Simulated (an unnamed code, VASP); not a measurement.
# WSe3: VASP beside the unnamed code

One calculation is typed for both programs; each brings its own data sets and cutoff. How far apart do they land? The cell is invented: As first built, before any earlier steps moved the atoms: Se for O in the WO3 structure of space group Pmma. It may not be a known or stable phase. The structure shown is the end of the unnamed-code relaxation below.

Calculated with the unnamed code; plane waves, with VASP 6.6.1 beside it; single point at r2SCAN.

### Step 1. Starting point

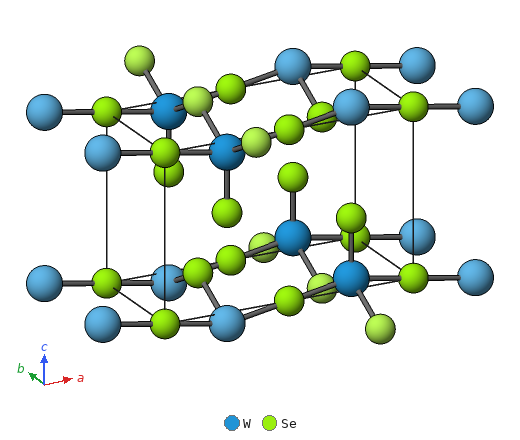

Start, viewed from a free direction; tungsten blue, selenium green. Some periodic images of atoms are drawn too.

### Step 2. The unnamed code: relaxation, r2SCAN

The unnamed code runs on its default PAW (the set named soft_2) files.

This run makes the geometry at which the two programs are then compared.

The input, input.yaml:

```yaml
crystal:
  lattice:
    - [9.400752206, 0.0, 0.0]
    - [0.0, 4.699845197, 0.0]
    - [0.0, 0.0, 4.7084687662]
  atoms:
    - { symbol: W, position: [0.75, 0.0, 0.010775] }
    - { symbol: W, position: [0.25, 0.0, 0.989225] }
    - { symbol: Se, position: [0.25, 0.5, 0.010338] }
    - { symbol: Se, position: [0.75, 0.5, 0.989662] }
    - { symbol: Se, position: [0.75, 0.0, 0.496644] }
    - { symbol: Se, position: [0.25, 0.0, 0.503356] }
    - { symbol: Se, position: [0.5, 0.0, 0.0] }
    - { symbol: Se, position: [0.0, 0.0, 0.0] }
kpoints:
  mp_grid: { grid: [4, 6, 6] }
scf:
  occupations: { method: gaussian, width: 0.03 }
hamiltonian:
  xc: r2scan
output:
  forces: true
  stress: true
relax:
  f_tol: 0.02
  max_steps: 60
  cell: {}
```

Command:

```sh
> dft run input.yaml --threads 2 --pin off --max-ram 4096MiB --backend cpu --events-out ev --progress --plain --runs-dir out
```

Numbers of over 12 decimals in the logs are rounded to 6 here.

Output:

```text
Engine: dft, aarch64-unknown-linux-gnu
Pseudopotentials: kind: paw
Pseudopotential: W, paw, valence charge 14, recommended cutoff 500 eV (meta_gga), W.paw
Pseudopotential: Se, paw, valence charge 16, recommended cutoff 500 eV (meta_gga), Se.paw
Functional definition: r2SCAN
  parameter k0 = 0.174
  parameter k1 = 0.065
  parameter a1 = 4.9479
  exchange = r2scan_x(k0 = k0, k1 = k1, a1 = a1)
  correlation = r2scan_c
Crystal: 8 atoms, lattice volume = 208.030 Å³
Basis set: ecut = 500 eV, 5267 PW (Γ), exchange–correlation on 288×144×144 points (64 copies of the dense FFT grid, shifted against one another)
Bands: 75, of which v1, the nominal top of the filled ones, is band 62 counted from 1 (61 counted from 0)
Symmetry: 8 space group operations
Space group: Pmma (ITA 51), of the structure as read, at distance tolerance 5.9e-5 Å
k-points: 48 of 144
Non-local potential: W, projectors of the file, l = 0: 3, l = 1: 2, l = 2: 2, l = 3: 1
Non-local potential: Se, projectors of the file, l = 0: 2, l = 1: 2, l = 2: 3, l = 3: 1
PAW form: soft (Blöchl's): semilocal exchange-correlation on the pseudo side does not see the compensation charge
PAW frozen core: W, regenerated for the run's functional (the file was generated under x = pbe(κ = 0.804, μ = 0.219515), c = pbe(β = 0.066725))
PAW frozen core: Se, regenerated for the run's functional (the file was generated under x = pbe(κ = 0.804, μ = 0.219515), c = pbe(β = 0.066725))
PAW one-centre angular grid: W, 590 points (default); XC on 160 Gauss nodes
PAW one-centre angular grid: Se, 590 points (default); XC on 160 Gauss nodes
Initial density: superposition of atomic densities (neutral atoms: chi_scale 0, normalization atom), corrected by the library's trained network
Initial wavefunctions: pseudopotential atomic-orbital guess
Functional: x = r2scan, c = r2scan; τ floored in thin density (d = 2e-4 eV/Å³)
SCF iter   1: F=—  HF=-53660.158361 eV  |F-HF|=—  |Δ(HF+E_count)|=         —  Δρ=4.80e-3  dr2=7.08e-2  dr2_τ=1.23e-1  ethr=1.77e-3  ⟨swp⟩=6.3  Hψ=12972  notcnv=0  defer=48
preconditioner: auto → LDOS  [metal: Δε(μ)=0.003 eV  Ē_g=9.593 eV  σ=0.030 eV  W_gap=0.06  n_scr=54 (ndim 8)  ℏωp=17.8 eV  f_vac=0.217  D(μ)=16.82/eV (n_scr^D=186)  β→1.0]
SCF iter   2: F=—  HF=-53660.273728 eV  |F-HF|=—  |Δ(HF+E_count)|=   1.15e-1  Δρ=2.25e-3  dr2=1.18e-2  dr2_τ=1.54e-3  ethr=5.71e-5  ⟨swp⟩=2.3  Hψ=7466  notcnv=0  defer=240
SCF iter   3: F=—  HF=-53660.274591 eV  |F-HF|=—  |Δ(HF+E_count)|=   8.63e-4  Δρ=2.06e-3  dr2=1.84e-2  dr2_τ=1.06e-4  ethr=9.51e-6  ⟨swp⟩=2.0  Hψ=6624  notcnv=0  defer=240
SCF iter   4: F=—  HF=-53660.272049 eV  |F-HF|=—  |Δ(HF+E_count)|=   2.54e-3  Δρ=7.15e-4  dr2=1.38e-3  dr2_τ=1.12e-4  ethr=9.51e-6  ⟨swp⟩=2.7  Hψ=6046  notcnv=0  defer=240
SCF iter   5: F=—  HF=-53660.272092 eV  |F-HF|=—  |Δ(HF+E_count)|=   4.28e-5  Δρ=3.77e-4  dr2=4.72e-4  dr2_τ=8.77e-6  ethr=1.11e-6  ⟨swp⟩=2.0  Hψ=4293  notcnv=0  defer=240
SCF iter   6: F=—  HF=-53660.272062 eV  |F-HF|=—  |Δ(HF+E_count)|=   3.00e-5  Δρ=1.39e-4  dr2=8.91e-5  dr2_τ=1.09e-6  ethr=3.81e-7  ⟨swp⟩=2.0  Hψ=3980  notcnv=0  defer=240
SCF iter   7: F=—  HF=-53660.272168 eV  |F-HF|=—  |Δ(HF+E_count)|=   1.06e-4  Δρ=4.73e-5  dr2=9.08e-6  dr2_τ=2.67e-7  ethr=7.18e-8  ⟨swp⟩=2.0  Hψ=3923  notcnv=0  defer=240
SCF iter   8: F=—  HF=-53660.272168 eV  |F-HF|=—  |Δ(HF+E_count)|=   1.09e-7  Δρ=2.03e-5  dr2=1.89e-6  dr2_τ=2.70e-8  ethr=7.32e-9  ⟨swp⟩=2.0  Hψ=4618  notcnv=0  defer=240
SCF iter   9: F=—  HF=-53660.272168 eV  |F-HF|=—  |Δ(HF+E_count)|=   1.94e-7  Δρ=9.52e-6  dr2=4.01e-7  dr2_τ=5.93e-9  ethr=1.53e-9  ⟨swp⟩=2.0  Hψ=4317  notcnv=0  defer=240
SCF iter  10: F=-53660.272168 eV  HF=-53660.272168 eV  |F-HF|=7.89e-9  |Δ(HF+E_count)|=   2.15e-8  Δρ=2.96e-6  dr2=2.15e-8  dr2_τ=8.65e-10  ethr=8.06e-11  ⟨swp⟩=4.2  Hψ=10907  notcnv=0
SCF 1 converged in 10 iterations: F = -53660.272168 eV  dr2 = 2.15e-8
  greatest PAW one-centre occupation: 1.000 electrons in one spin orbital (limit 2), on the Se atom at site 5 (counted from 0), in its partial waves of l = 2
relax step   1: F+E_penalty+E_count = -53660.27216813 eV  Δ(F+E_penalty+E_count) = +0.000e0 eV  max|allowed force component| = 9.755e-1 eV/Å  Δτ_max = 0.0000 Å  P = +14.984 GPa  Ω = 208.030 Å³  (10 SCF iters, dr2 threshold 1.00e-7 eV, accepted)
[...]
relax step  18: F+E_penalty+E_count = -53662.79232841 eV  Δ(F+E_penalty+E_count) = -7.640e-3 eV  max|allowed force component| = 5.218e-2 eV/Å  Δτ_max = 0.0444 Å  P = +0.091 GPa  Ω = 268.312 Å³  energy of the carried Pulay correction = -3.370e-4 eV  (7 SCF iters, dr2 threshold 4.85e-7 eV, accepted)
[...]
relax step  19: F+E_penalty+E_count = -53662.79405369 eV  Δ(F+E_penalty+E_count) = -1.725e-3 eV  max|allowed force component| = 2.662e-2 eV/Å  Δτ_max = 0.0146 Å  P = +0.058 GPa  Ω = 270.268 Å³  energy of the carried Pulay correction = -5.276e-4 eV  (6 SCF iters, dr2 threshold 1.70e-7 eV, accepted)
[...]
relax step  20: F+E_penalty+E_count = -53662.79419185 eV  Δ(F+E_penalty+E_count) = -1.382e-4 eV  max|allowed force component| = 1.146e-2 eV/Å  Δτ_max = 0.0052 Å  P = +0.008 GPa  Ω = 270.791 Å³  energy of the carried Pulay correction = -5.795e-4 eV  (7 SCF iters, dr2 threshold 4.43e-8 eV, accepted)
[...]
relax step  21: F+E_penalty+E_count = -53662.79482410 eV  Δ(F+E_penalty+E_count) = -6.323e-4 eV  max|allowed force component| = 1.147e-2 eV/Å  Δτ_max = 0.0000 Å  P = +0.008 GPa  Ω = 270.791 Å³  stress off target by 3.06e-2 GPa  SCF on the basis re-selected at this cell (its energy is not comparable with the rows above)  (7 SCF iters)
basis re-selected at this cell: Δ(F+E_penalty+E_count) = -6.323e-4 eV, ΔP = +0.000 GPa vs the last step (what re-selecting the basis moved, of the pressure what is left beyond the Pulay correction that the steps carried, after the strain that the cell walked since its last selection, with what the two solves' SCF thresholds leave and, on support functions, any second-order correction that the steps lacked; it is no measure of the basis error at this ecutwfc). The dense FFT grid was sized anew with the basis: this SCF ran on 72×36×48 points, the steps before it on 72×36×45, so part of this shift can come from that change (see relax.cell in the input reference). [rest of the remark cut]
SCF converged after 7 iterations
Free energy (F): -53662.794824 eV
Harris-Foulkes:  -53662.794824 eV  (|F-HF|=2.18e-11)
Internal energy: -53662.793767 eV  (E = F + TS)
E sigma→0 (E₀):  -53662.794296 eV
Entropy (-TS):   -0.001057 eV (-0.132 meV/atom)
Fermi energy:    5.231704 eV
--- Per-component energies (eV) ---
  E_band       = -3338.231345
  E_kinetic    = 1605.494581
  E_local      = -22063.637477  (includes V_loc(G=0)·N_el)
  E_nonlocal   = -3567.639891
  E_hartree    = 10399.217599
  E_xc         = -1080.339529
  E_vxc        = -1144.899184  (∫ρ·V_xc dr)
  E_paw        = -28736.292198  (= ΣΔE_a)
  E_vpaw       = 975.122314  (= ΣTr[D̂ρ^β])
  E_aug_tail   = -0.001356  (compensation charges beyond the density's cutoff)
  E_vtau       = 58.894234  (kinetic-family band-sum trace: ∫τ·v_τ [+ j·A + Jᵃ·Aᵃ] dr)
  E_ewald      = -10207.830977
  E_core_change = -11.764519  (= ΣΔE_core)
  E_smearing   = -0.001057  (= −TS)
  E_closure    = -0.000000  (closes the sum)
  Σ components = -53662.794824   (vs F -53662.794824, Δ=0.00e0)
--- Forces (eV/Å), atoms counted from 1 ---
  atom   1  W      0.00000000     0.00000000     0.00663598
  atom   2  W      0.00000000     0.00000000    -0.00663598
  atom   3  Se     0.00000000     0.00000000    -0.00582592
  atom   4  Se     0.00000000     0.00000000     0.00582592
  atom   5  Se     0.00000000     0.00000000    -0.01147263
  atom   6  Se     0.00000000     0.00000000     0.01147263
  atom   7  Se     0.00000000     0.00000000     0.00000000
  atom   8  Se     0.00000000     0.00000000     0.00000000
  max |Σ_I F_I| component: 1.73e-18 eV/Å
--- Stress (GPa, compression-positive) ---
        0.030579       0.000000       0.000000
        0.000000       0.008031       0.000000
        0.000000       0.000000      -0.013894
  P = ⅓ Tr σ = 0.0082 GPa (0.082 kbar)
--- Relaxed structure (19 steps of the walk, 18 accepted, 2 SCFs on fresh bases) ---
  F+E_penalty+E_count = -53662.79482410 eV   max|allowed force component| = 1.147e-2 eV/Å   (the final SCF, on the basis selected at the relaxed cell)
  cell:  # Å, volume = 270.7905 Å³
    - [9.665180, 0.0, 0.0]
    - [0.0, 4.411516, 0.0]
    - [0.0, 0.0, 6.350906]
  atoms:
    - { symbol: W, position: [0.750000, 0, 0.064434] }
    - { symbol: W, position: [0.25, 0, 0.935566] }
    - { symbol: Se, position: [0.25, 0.5, 0.111908] }
    - { symbol: Se, position: [0.750000, 0.5, 0.888092] }
    - { symbol: Se, position: [0.750000, 0, 0.417473] }
    - { symbol: Se, position: [0.25, 0, 0.582527] }
    - { symbol: Se, position: [0.5, 0, -1.1052787405724864e-18] }
    - { symbol: Se, position: [0, 0, -1.105278740572485e-18] }
```

The job ended after 14 min (2 threads of Arm Neoverse V2, shared host; peak memory 1.6 GiB).

The column dr2 measures how far the density is from self-consistency, as an energy; F and HF (Harris–Foulkes) agree once it is small.

### Step 3. VASP: single point, r2SCAN

The same cell, functional, mesh and smearing now go to VASP, with its own data sets and cutoff.

Lines of VASP's logs that name or quote its potential files are left out.

The input, INCAR:

```
SYSTEM = WSe3
PREC = Accurate
ENCUT = 400
EDIFF = 1E-06
NELM = 100
ISMEAR = 0
SIGMA = 0.03
LREAL = .FALSE.
ALGO = Normal
METAGGA = R2SCAN
LASPH = .TRUE.
NBANDS = 32
LORBIT = 11
LWAVE = .FALSE.
LCHARG = .FALSE.
KPAR = 2
ISIF = 2
```

The input, POSCAR:

```
WSe3
1.0
    9.6651798919      0.0000000000      0.0000000000
    0.0000000000      4.4115157281      0.0000000000
    0.0000000000      0.0000000000      6.3509055522
W Se
2 6
Direct
    0.7500000000      0.0000000000      0.0644338404
    0.2500000000      0.0000000000      0.9355661596
    0.2500000000      0.5000000000      0.1119084932
    0.7500000000      0.5000000000      0.8880915068
    0.7500000000      0.0000000000      0.4174725926
    0.2500000000      0.0000000000      0.5825274074
    0.5000000000      0.0000000000      0.0000000000
    0.0000000000      0.0000000000      0.0000000000
```

The input, KPOINTS:

```
Automatic mesh
0
Gamma
4 6 6
0 0 0
```

The projector-augmented-wave data sets are W and Se (PBE family, release 64).

Command:

```sh
> mpirun -np 2 vasp_std
```

Output:

```text
[banner, memory and clock lines left out]
running    2 mpi-ranks, on    1 nodes
 distrk:  each k-point on    1 cores,    2 groups
 distr:  one band on    1 cores,    1 groups

 POSCAR found type information on POSCAR W Se
 POSCAR found :  2 types and       8 ions
|                                                                             |
|               ----> ADVICE to this user running VASP <----                  |
|                                                                             |
|     You enforced a specific xc type in the INCAR file but a different       |
|     [... a line on the potential file left out ...]
|     I HOPE YOU KNOW WHAT YOU ARE DOING!                                     |
|                                                                             |

 LDA part: xc-table for (None), standard interpolation
 POSCAR, INCAR and KPOINTS ok, starting setup
 FFT: planning ... GRIDC
 FFT: planning ... GRID_SOFT
 FFT: planning ... GRID
 WAVECAR not read
 entering main loop
       N       E                     dE             d eps       ncg     rms          rms(c)
DAV:   1     0.846062783055E+02    0.84606E+02   -0.16336E+04  3072   0.102E+03
DAV:   2    -0.175993293209E+03   -0.26060E+03   -0.24874E+03  4216   0.206E+02
DAV:   3    -0.198487211392E+03   -0.22494E+02   -0.22012E+02  3832   0.678E+01
DAV:   4    -0.199018820728E+03   -0.53161E+00   -0.52757E+00  4096   0.108E+01
DAV:   5    -0.199028273044E+03   -0.94523E-02   -0.94330E-02  4232   0.127E+00    0.294E+01
DAV:   6    -0.190170944868E+03    0.88573E+01   -0.24504E+01  4256   0.232E+01    0.116E+01
DAV:   7    -0.189005409459E+03    0.11655E+01   -0.15036E+01  4400   0.242E+01    0.144E+01
DAV:   8    -0.188061932247E+03    0.94348E+00   -0.27248E+00  4432   0.938E+00    0.158E+00
DAV:   9    -0.188125264883E+03   -0.63333E-01   -0.25367E-01  3872   0.332E+00    0.140E+00
DAV:  10    -0.188123729053E+03    0.15358E-02   -0.23626E-02  4128   0.876E-01    0.460E-01
DAV:  11    -0.188125108857E+03   -0.13798E-02   -0.27169E-03  3664   0.310E-01    0.338E-01
DAV:  12    -0.188125386285E+03   -0.27743E-03   -0.16710E-03  4464   0.245E-01    0.153E-01
DAV:  13    -0.188125360419E+03    0.25866E-04   -0.26550E-04  4168   0.107E-01    0.371E-02
DAV:  14    -0.188125385933E+03   -0.25515E-04   -0.22924E-05  3792   0.254E-02    0.183E-02
DAV:  15    -0.188125408173E+03   -0.22240E-04   -0.22775E-05  3592   0.219E-02    0.437E-03
DAV:  16    -0.188125409700E+03   -0.15265E-05   -0.20059E-06  2992   0.632E-03    0.419E-03
DAV:  17    -0.188125410527E+03   -0.82752E-06   -0.42501E-07  2168   0.286E-03
   1 F= -.18812541E+03 E0= -.18812489E+03  d E =-.103441E-02
```

Hardware: 2 MPI ranks of AMD EPYC 9R45 (Zen 5), shared host.

(Part 1 of 2 ends here.)

[Lines on the potential files, build, host, timing and source positions are cut from VASP's logs without a mark.]

[Logs are printed without paths, hosts, clocks, repeated set-up lines and the standing remarks that a program may print on its own settings, such as how far it seeks lower states.]

[Hosts, paths, dates, database ids (printed as entryN), source tags and the programs' standing remarks are cut or masked in the printed files.]
